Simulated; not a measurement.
# Rh(100) / 3 layers Pd(100) / Rh(100): resistance against film thickness

Wanted: interface resistance and thickness dependence for Rh(100) / 3 layers Pd(100) / Rh(100).

Main program and level: unnamed code; plane-wave DFT, LDA, PAW files; ballistic transport by layer matching (Landauer), zero bias; PAW set soft_1, in the first sound run; inputs show where later runs differ.

## Step 1: Starting point

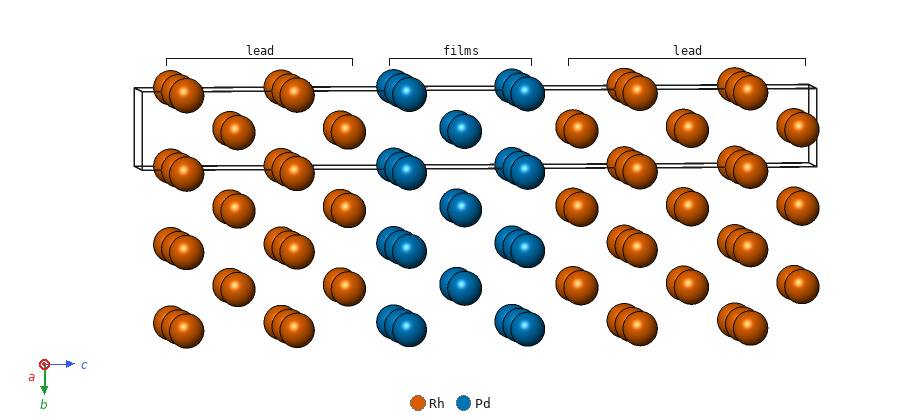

The cell as given, from the side, with the c axis across the page (rhodium orange, palladium blue). 2×3×1 cells are drawn. Some periodic images of atoms are drawn too.

The cell holds 12 atoms: 9 Rh and 3 Pd. Its edges and angles: a = 2.689 Å, b = 2.689 Å, c = 23.218 Å, α = 90.0°, β = 90.0°, γ = 90.0°. It derives from Rh and Pd. Regions: lead, 9 atoms (9 Rh); films, 3 atoms (3 Pd). The structure is stacked along c, and the current runs across the ab planes.

## Step 2: With 3 layers

The film is laid into the lead at the lead's in-plane lattice, and the cell closes on the lead's own image. The mesh across the current, 28×28, is finer than the density's, because channels open and close sharply across the zone. Energies from -1 to 1 eV in steps of 0.036 eV cover the slope of the Fermi function at 300 K, so the program can form a conductance.

Contents of input.yaml:

```yaml
crystal:
  lattice:
    - [2.6891977995, 0.0, 0.0]
    - [0.0, 2.6891977995, 0.0]
    - [0.0, 0.0, 23.2177119129]
  atoms:
    - { symbol: Rh, position: [0.0, 0.0, 0.0409504177] }
    - { symbol: Rh, position: [0.5, 0.5, 0.122851253] }
    - { symbol: Rh, position: [0.0, 0.0, 0.2047520883] }
    - { symbol: Rh, position: [0.5, 0.5, 0.2866529236] }
    - { symbol: Pd, position: [0.0, 0.0, 0.371418755] }
    - { symbol: Pd, position: [0.5, 0.5, 0.4590495823] }
    - { symbol: Pd, position: [0.0, 0.0, 0.5466804097] }
    - { symbol: Rh, position: [0.5, 0.5, 0.631446241] }
    - { symbol: Rh, position: [0.0, 0.0, 0.7133470764] }
    - { symbol: Rh, position: [0.5, 0.5, 0.7952479117] }
    - { symbol: Rh, position: [0.0, 0.0, 0.877148747] }
    - { symbol: Rh, position: [0.5, 0.5, 0.9590495823] }
kpoints:
  mp_grid: { grid: [14, 14, 2] }
hamiltonian:
  xc: lda
  pseudopotentials: { kind: paw, paw: { folder: soft_1 }, xc_functional: pbe }
scf:
  occupations: { method: fermi_dirac, width: 0.1 }
output:
  transmission: { leads: [[0, 1]], kmesh: [28, 28], e_range: [-1.0, 1.0], de: 0.036 }
  write_potential: true
  write_density: true
  volumetric_format: npy
  elf: true
```

Started as:

```
$ dft run input.yaml --threads 4 --pin off --max-ram 8192MiB --backend cpu --events-out ev --progress --plain --runs-dir out
```

Numbers of over 12 decimals in the logs are rounded to 6 here.

What it wrote:

```text
Engine: dft, aarch64-unknown-linux-gnu
Pseudopotentials: kind: paw
Pseudopotential: Rh, paw, valence charge 17, recommended cutoff 420 eV (normal), soft_1/Rh.paw
Pseudopotential: Pd, paw, valence charge 18, recommended cutoff 420 eV (normal), soft_1/Pd.paw
Functional definition: SPW92
  exchange = slater_x
  correlation = pw_c
Crystal: 12 atoms, lattice volume = 167.905 Å³
Basis set: ecut = 420 eV, 3313 PW (Γ)
Bands: 125, of which v1, the nominal top of the filled ones, is band 104 counted from 1 (103 counted from 0)
Symmetry: 16 space group operations
Space group: P4/mmm (ITA 123), of the structure as read, at distance tolerance 5.5e-5 Å
k-points: 72 of 392
Non-local potential: Rh, projectors of the file, l = 0: 3, l = 1: 2, l = 2: 2, l = 3: 1
Non-local potential: Pd, projectors of the file, l = 0: 2, l = 1: 2, l = 2: 2, l = 3: 1
PAW form: soft (Blöchl's): semilocal exchange-correlation on the pseudo side does not see the compensation charge
PAW frozen core: Rh, regenerated for the run's functional, and the local potential with it (the file was generated under x = pbe(κ = 0.804, μ = 0.219515), c = pbe(β = 0.066725))
PAW frozen core: Pd, regenerated for the run's functional, and the local potential with it (the file was generated under x = pbe(κ = 0.804, μ = 0.219515), c = pbe(β = 0.066725))
PAW one-centre angular grid: Rh, 590 points (default); XC on 64 Gauss nodes
PAW one-centre angular grid: Pd, 590 points (default); XC on 64 Gauss nodes
Initial density: superposition of atomic densities (chi_scale 0.1, normalization cell, long waves of neutral atoms (reshape's long-wave potential 3.42 eV rms, cloud 2.81 Å wide))
Initial wavefunctions: pseudopotential atomic-orbital guess
Functional: x = slater, c = lda
SCF iter   1: F=—  HF=-77062.722419 eV  |F-HF|=—  |Δ(HF+E_count)|=         —  Δρ=2.74e-1  dr2=2.34e3  ethr=3.10e-3  ⟨swp⟩=5.0  Hψ=29145  notcnv=0  defer=105
preconditioner: auto → Kerker (q_TF=auto, 2.825 Å⁻¹)  [metal: Δε(μ)=0.002 eV  Ē_g=7.346 eV  σ=0.100 eV  W_gap=0.00  n_scr=64 (ndim 8)  ℏωp=30.2 eV  f_vac=0.000  D(μ)=16.70/eV (n_scr^D=214)]
SCF iter   2: F=—  HF=-77047.176081 eV  |F-HF|=—  |Δ(HF+E_count)|=    1.55e1  Δρ=1.31e-1  dr2=7.14e2  ethr=3.10e-3  ⟨swp⟩=2.0  Hψ=19013  notcnv=0  defer=355
SCF iter   3: F=—  HF=-77042.387365 eV  |F-HF|=—  |Δ(HF+E_count)|=    4.79e0  Δρ=2.84e-2  dr2=2.71e0  ethr=3.10e-3  ⟨swp⟩=2.2  Hψ=15003  notcnv=0  defer=366
SCF iter   4: F=—  HF=-77042.109747 eV  |F-HF|=—  |Δ(HF+E_count)|=   2.78e-1  Δρ=2.33e-2  dr2=2.09e1  ethr=1.31e-3  ⟨swp⟩=2.0  Hψ=18110  notcnv=0  defer=391  recentre
SCF iter   5: F=—  HF=-77042.002044 eV  |F-HF|=—  |Δ(HF+E_count)|=   1.08e-1  Δρ=4.38e-3  dr2=1.07e0  ethr=1.31e-3  ⟨swp⟩=1.5  Hψ=8756  notcnv=0  defer=393
SCF iter   6: F=—  HF=-77041.993239 eV  |F-HF|=—  |Δ(HF+E_count)|=   8.81e-3  Δρ=1.12e-3  dr2=4.58e-3  ethr=5.19e-4  ⟨swp⟩=1.0  Hψ=8892  notcnv=0  defer=397
SCF iter   7: F=—  HF=-77041.992670 eV  |F-HF|=—  |Δ(HF+E_count)|=   5.69e-4  Δρ=3.34e-4  dr2=1.66e-4  ethr=2.21e-6  ⟨swp⟩=2.0  Hψ=11784  notcnv=0  defer=396
SCF iter   8: F=—  HF=-77041.992660 eV  |F-HF|=—  |Δ(HF+E_count)|=   1.03e-5  Δρ=9.91e-5  dr2=8.90e-5  ethr=8.00e-8  ⟨swp⟩=2.0  Hψ=15933  notcnv=0  defer=396
SCF iter   9: F=—  HF=-77041.992638 eV  |F-HF|=—  |Δ(HF+E_count)|=   2.20e-5  Δρ=2.79e-5  dr2=3.52e-6  ethr=4.30e-8  ⟨swp⟩=1.0  Hψ=8805  notcnv=0  defer=396
SCF iter  10: F=—  HF=-77041.992637 eV  |F-HF|=—  |Δ(HF+E_count)|=   3.66e-7  Δρ=9.17e-6  dr2=1.14e-6  ethr=1.70e-9  ⟨swp⟩=1.8  Hψ=9321  notcnv=0  defer=396
SCF iter  11: F=-77041.992637 eV  HF=-77041.992637 eV  |F-HF|=5.91e-8  |Δ(HF+E_count)|=   3.38e-8  Δρ=2.29e-6  dr2=6.14e-8  ethr=4.83e-11  ⟨swp⟩=8.3  Hψ=25775  notcnv=0
SCF 1 converged in 11 iterations: F = -77041.992637 eV  dr2 = 6.14e-8
  greatest PAW one-centre occupation: 0.999 electrons in one spin orbital (limit 2), on the Pd atom at site 5 (counted from 0), in its partial waves of l = 0
transmission: 504 of 5040 steps passed
transmission: 1008 of 5040 steps passed
[...]
transmission: 5040 of 5040 steps passed
SCF converged after 11 iterations
Free energy (F): -77041.992637 eV
Harris-Foulkes:  -77041.992637 eV  (|F-HF|=5.91e-8)
Internal energy: -77041.424842 eV  (E = F + TS)
E sigma→0 (E₀):  -77041.708740 eV
Entropy (-TS):   -0.567795 eV (-47.316 meV/atom)
Fermi energy:    21.391480 eV
--- Per-component energies (eV) ---
  E_band       = -1242.975589
  E_kinetic    = 6178.819564
  E_local      = -18791.083444  (includes V_loc(G=0)·N_el)
  E_nonlocal   = 3864.069377
  E_hartree    = 7109.027965
  E_xc         = -2219.856214
  E_vxc        = -2801.254205  (∫ρ·V_xc dr)
  E_paw        = -42368.729163  (= ΣΔE_a)
  E_vpaw       = -3911.582932  (= ΣTr[D̂ρ^β])
  E_aug_tail   = 0.001007  (compensation charges beyond the density's cutoff)
  E_ewald      = -30821.318473
  E_core_change = 7.644540  (= ΣΔE_core)
  E_smearing   = -0.567795  (= −TS)
  E_closure    = -0.000000  (closes the sum)
  Σ components = -77041.992637   (vs F -77041.992637, Δ=0.00e0)
--- Band table (eV; the first three rows and the last of 72) ---
  k-point 0: bands = [... 100 lower, 20.8069, 20.8069, 20.9120, 20.9120, 21.0068, 21.0445, 21.2830, 21.5036, ... 17 higher]
  k-point 1: bands = [... 100 lower, 20.7792, 20.9406, 21.1082, 21.2055, 21.2055, 21.2594, 21.4675, 21.4675, ... 17 higher]
  k-point 2: bands = [... 100 lower, 20.6961, 20.7532, 20.9485, 21.0468, 21.0637, 21.2175, 21.3374, 21.3652, ... 17 higher]
  k-point 71: bands = [... 100 lower, 22.3495, 22.3903, 22.3925, 22.3932, 22.3979, 22.3996, 22.5553, 22.5553, ... 17 higher]
--- Transmission ---
  basis      : 69 plane waves across, 42 finite elements along
  points     : 120, standing for a mesh of 28 x 28
  filling    : by the input's occupations and mesh, since the crystals that have channels conduct as metals do. If one of these is a semiconductor, that mesh has misplaced its level
  energies   : 56 from -1.000000 to 0.980000 eV about the Fermi level, 0.036000 eV apart; the leads are filled to 0.000000 eV, and channels, transmission and decay are at 0.008000 eV
  crystal 0  : Rh1, at the sites [0, 1], period 1.9016 Å, over 17.11 Å; its Hamiltonian steps by up to 3.2 meV
    offset         : up to 0.0000 Å between an atom of the period and one for which it stands
    filled         : 8.1 meV under the level at which it is neutral
    channels       : 2.214286e0 a spin
    conductance    : 2.3760e15 S/m² at 300 K; may be off by some 0.0 % by where its bands' edges are placed, 3.4 % from the k-mesh, 0.3 % from the distance to neutral
    slowest decay  : 0.0141 /Å at (0.4286, 0.2857)
  junction   : crystal 0 to crystal 0, -0.70 to 20.62 Å
    transmission   : 1.052421e0 a spin
    conductance    : 1.1367e15 S/m² at 300 K (1.1633e15 on every other point, 1.1391e15 on every other energy)
    error estimate : 0.2 % from the energy spacing and 0.0 % from band edges of the leads and from resonances (wavevectors taken as independent; lower de), 4.1 % from the k-mesh, 2.2 % from the steps of its leads' Hamiltonians or their offsets (lay more layers), 0.5 % from the distance to neutral
    resistance     : 4.5888e-4 Ω µm² beyond half of each lead's own
```

Wall time 3.1 min (4 threads of Arm Neoverse V1, shared host); peak memory 1.3 GiB; 11 min of CPU time.

Numbers from this step:

- free energy: -77041.9926 eV
- energy at zero smearing: -77041.7087 eV
- Fermi energy: 21.39 eV
- cell area: 7.232 Å²
- step of the lead's potential: 3.2 meV
- ballistic conductance of the lead: 2.38e15 S/m²
- estimated errors of the lead's conductance: 0, 3.4, 0.3 % (band edges, k-mesh, distance from neutral)
- lead conductance per cell: 2.218 G₀
- conductance of the junction: 1.14e15 S/m²
- junction conductance per cell: 1.061 G₀
- estimated errors of the junction's conductance: 0.2, 0, 4.1, 2.2, 0.5 % (energy step, band edges, k-mesh, leads' steps, distance from neutral)
- area resistance that the stack adds (contact term taken off, spin by spin): 0.4589 fΩ m²

Per spin. Table of transmission, zone mean by energy, zero at the Fermi level:

| energy (eV) | transmission, zone mean |
| --- | --- |
| -1.000 | 1.55 |
| -0.892 | 1.55 |
| -0.784 | 1.41 |
| -0.712 | 1.40 |
| -0.604 | 1.43 |
| -0.496 | 1.39 |
| -0.388 | 1.33 |
| -0.316 | 1.29 |
| -0.208 | 1.20 |
| -0.100 | 1.11 |
| 0.008 | 1.05 |
| 0.116 | 0.960 |
| 0.188 | 0.931 |
| 0.296 | 0.831 |
| 0.404 | 0.774 |
| 0.512 | 0.693 |
| 0.584 | 0.661 |
| 0.692 | 0.647 |
| 0.800 | 0.646 |
| 0.908 | 0.661 |

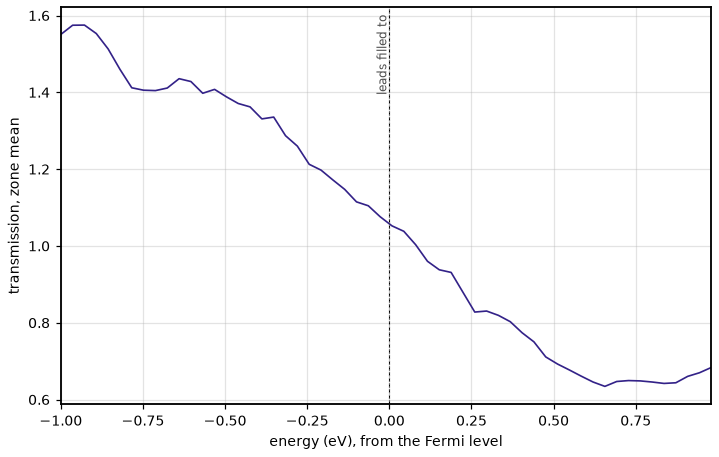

Transmission, zone mean, plotted against energy.

Per spin. The open channels, zone mean, lead by energy, zero at the Fermi level:

| energy (eV) | open channels, zone mean, lead |
| --- | --- |
| -1.000 | 2.11 |
| -0.892 | 2.16 |
| -0.784 | 2.07 |
| -0.712 | 2.01 |
| -0.604 | 2.06 |
| -0.496 | 2.04 |
| -0.388 | 2.04 |
| -0.316 | 2.10 |
| -0.208 | 2.08 |
| -0.100 | 2.09 |
| 0.008 | 2.21 |
| 0.116 | 2.34 |
| 0.188 | 2.35 |
| 0.296 | 2.35 |
| 0.404 | 2.56 |
| 0.512 | 2.21 |
| 0.584 | 1.96 |
| 0.692 | 1.40 |
| 0.800 | 1.17 |
| 0.908 | 1.02 |

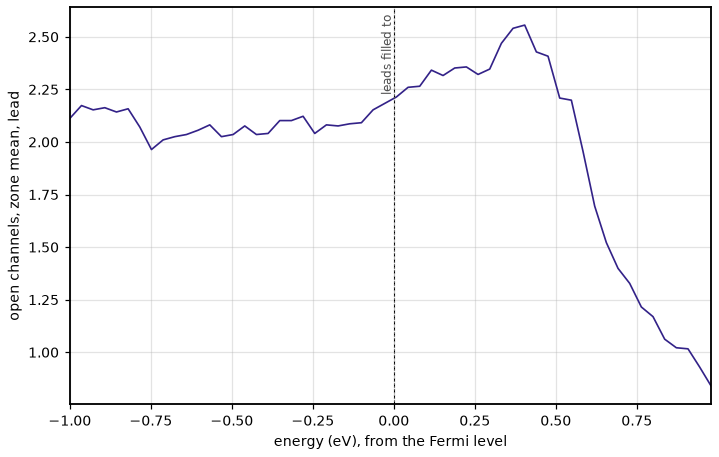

Open channels, zone mean, lead against energy.

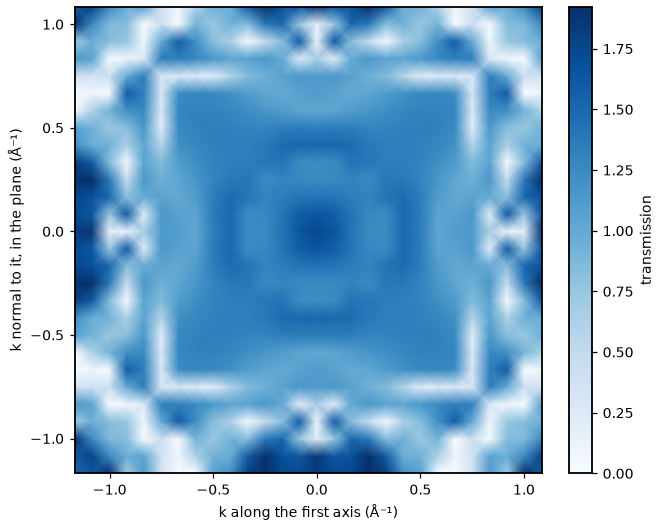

Transmission over k1 and k2. At 0.0080 eV from the Fermi level.

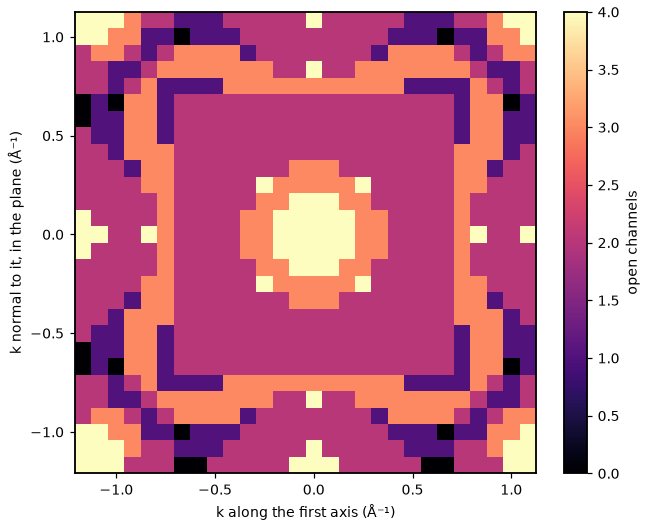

Open channels over k1 and k2. At 0.0080 eV from the Fermi level.

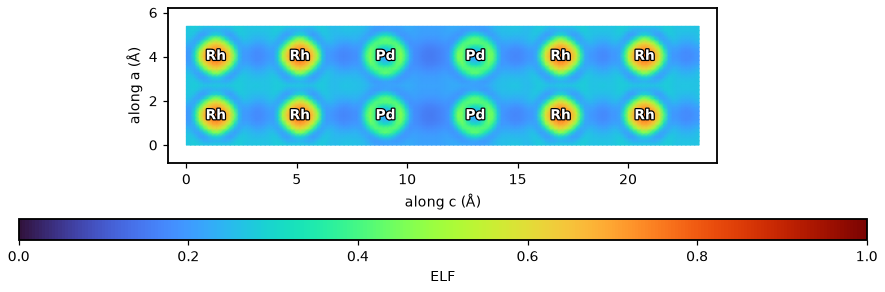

ELF in the ca plane at fractional y = 0.000, with atoms of Rh and Pd within 0.2 Å of it. It is the smooth field of the valence electrons, not physical close to the nuclei. The map starts off the cell's origin, so that atoms lie inside it.

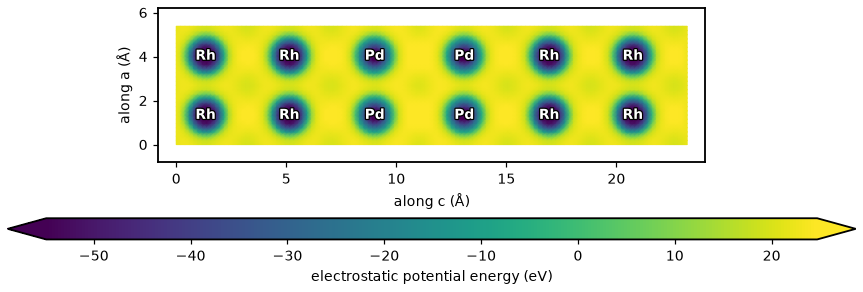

Electrostatic potential energy in the ca plane at fractional y = 0.000, with atoms of Rh and Pd within 0.2 Å of it. With pseudopotentials it is smooth inside the atoms' cores, unlike the true potential. The map starts off the cell's origin, so that atoms lie inside it.

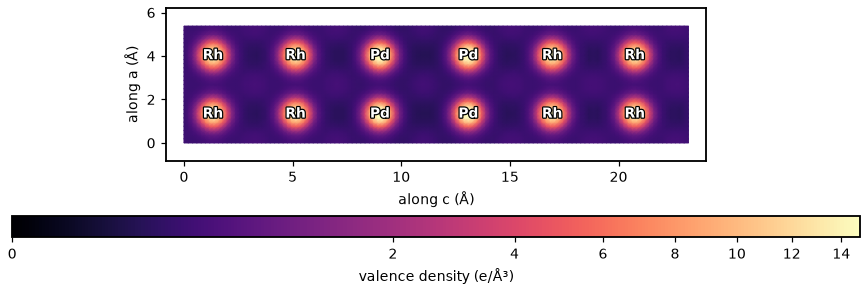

Valence density in the ca plane at fractional y = 0.000, with atoms of Rh and Pd within 0.2 Å of it. It is the smooth field of the valence electrons, not physical close to the nuclei. The map starts off the cell's origin, so that atoms lie inside it. The colour scale is stretched toward low values.

The lead's potential steps by 3.2 meV from period to period, small in itself. The program estimates the junction's conductance to 4.1 % from the k-mesh, 0.5 % from the leads' distance from neutral and 2.2 % from their steps.

By hand: 1/G − 1/G_lead = 1/1.137 − 1/2.376 = 0.459 fΩ m² with G in 10¹⁵ S/m².

## Step 3: With 5 layers, k-mesh 14×14×1, film layers 5

The stack now holds 5 film layers; the k-mesh follows the cell, and the energies span -0.27 to 0.27 eV.

System of this step: Rh(100) / 5 layers Pd(100) / Rh(100). The cell holds 14 atoms: 9 Rh and 5 Pd. Cell: a = 2.689 Å, b = 2.689 Å, c = 27.287 Å, α = 90.0°, β = 90.0°, γ = 90.0°. It derives from Rh and Pd. Regions: lead, 9 atoms (9 Rh); films, 5 atoms (5 Pd). The structure is stacked along c, and the current runs across the ab planes.

Contents of input.yaml:

```yaml
crystal:
  lattice:
    - [2.6891977995, 0.0, 0.0]
    - [0.0, 2.6891977995, 0.0]
    - [0.0, 0.0, 27.2868865215]
  atoms:
    - { symbol: Rh, position: [0.0, 0.0, 0.0348436601] }
    - { symbol: Rh, position: [0.5, 0.5, 0.1045309804] }
    - { symbol: Rh, position: [0.0, 0.0, 0.1742183007] }
    - { symbol: Rh, position: [0.5, 0.5, 0.2439056209] }
    - { symbol: Pd, position: [0.0, 0.0, 0.3160306928] }
    - { symbol: Pd, position: [0.5, 0.5, 0.3905935163] }
    - { symbol: Pd, position: [0.0, 0.0, 0.4651563399] }
    - { symbol: Pd, position: [0.5, 0.5, 0.5397191634] }
    - { symbol: Pd, position: [0.0, 0.0, 0.6142819869] }
    - { symbol: Rh, position: [0.5, 0.5, 0.6864070588] }
    - { symbol: Rh, position: [0.0, 0.0, 0.7560943791] }
    - { symbol: Rh, position: [0.5, 0.5, 0.8257816993] }
    - { symbol: Rh, position: [0.0, 0.0, 0.8954690196] }
    - { symbol: Rh, position: [0.5, 0.5, 0.9651563399] }
kpoints:
  mp_grid: { grid: [14, 14, 1] }
hamiltonian:
  xc: lda
  pseudopotentials: { kind: paw, paw: { folder: soft_1 }, xc_functional: pbe }
scf:
  occupations: { method: fermi_dirac, width: 0.1 }
output:
  transmission:
    leads: [[0, 1]]
    kmesh: [28, 28]
    e_range: [-0.27, 0.27]
    de: 0.036
  write_potential: true
  write_density: true
  volumetric_format: npy
```

What it wrote:

```text
[...]
Crystal: 14 atoms, lattice volume = 197.333 Å³
Basis set: ecut = 420 eV, 3919 PW (Γ)
Bands: 146, of which v1, the nominal top of the filled ones, is band 122 counted from 1 (121 counted from 0)
Symmetry: 16 space group operations
[...]
k-points: 36 of 196
[...]
--- Transmission ---
  basis      : 69 plane waves across, 46 finite elements along
  points     : 120, standing for a mesh of 28 x 28
[...]
filled         : 10.5 meV under the level at which it is neutral
    channels       : 2.219388e0 a spin
[...]
slowest decay  : 0.0127 /Å at (0.4286, 0.2857)
  junction   : crystal 0 to crystal 0, -0.70 to 24.69 Å
    transmission   : 9.266666e-1 a spin
[...]
resistance     : 5.4247e-4 Ω µm² beyond half of each lead's own
[key lines of the parts left out:]
SCF converged after 12 iterations
Free energy (F): -90731.262199 eV
Fermi energy:    21.085453 eV
```

Elapsed: 1.7 min, on 4 threads; peak memory 1.2 GiB; 6.2 min of CPU time.

Numbers from this step:

```yaml
free_energy: -90731.2622 eV
energy_at_zero_smearing: -90730.9148 eV
fermi_energy: 21.09 eV
step_of_the_lead_s_potential: 2.7 meV
ballistic_conductance_of_the_lead: 2.37e15 S/m²
estimated_errors_of_the_lead_s_conductance: 0, 3.4, 0.4 % (band edges, k-mesh, distance from neutral)
lead_conductance_per_cell: 2.215 G₀
conductance_of_the_junction: 1.04e15 S/m²
junction_conductance_per_cell: 0.9685 G₀
estimated_errors_of_the_junction_s_conductance: 0.2, 0.1, 5.1, 2.6, 1.8 % (energy step, band edges, k-mesh, leads' steps, distance from neutral)
area_resistance_that_the_stack_adds_contact_term_taken_off_spin_by_spin: 0.5425 fΩ m²
```

Per spin. Transmission, zone mean against energy, zero at the Fermi level:

| energy (eV) | transmission, zone mean |
| --- | --- |
| -0.270 | 1.29 |
| -0.234 | 1.27 |
| -0.198 | 1.25 |
| -0.162 | 1.24 |
| -0.126 | 1.21 |
| -0.090 | 1.16 |
| -0.054 | 1.07 |
| -0.018 | 0.998 |
| 0.018 | 0.927 |
| 0.054 | 0.886 |
| 0.090 | 0.814 |
| 0.126 | 0.801 |
| 0.162 | 0.763 |
| 0.198 | 0.727 |
| 0.234 | 0.685 |
| 0.270 | 0.652 |

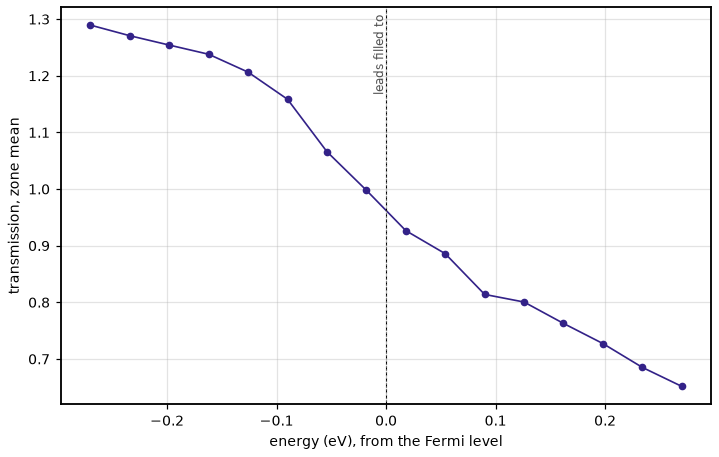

Transmission, zone mean, plotted against energy.

The conductance of the junction is 1.0e15 S/m², 8.7 % under the 1.1e15 S/m² of the last finished run, no more than the error estimates, leads' steps apart, of 4.1 and 5.1 % together.

(Continued in part 2 of 3.)

[Logs are printed without paths, hosts, clocks, repeated set-up lines and the standing remarks that a program may print on its own settings, such as how far it seeks lower states.]

[Hosts, paths, dates, database ids (printed as entryN), source tags and the programs' standing remarks are cut or masked in the printed files.]
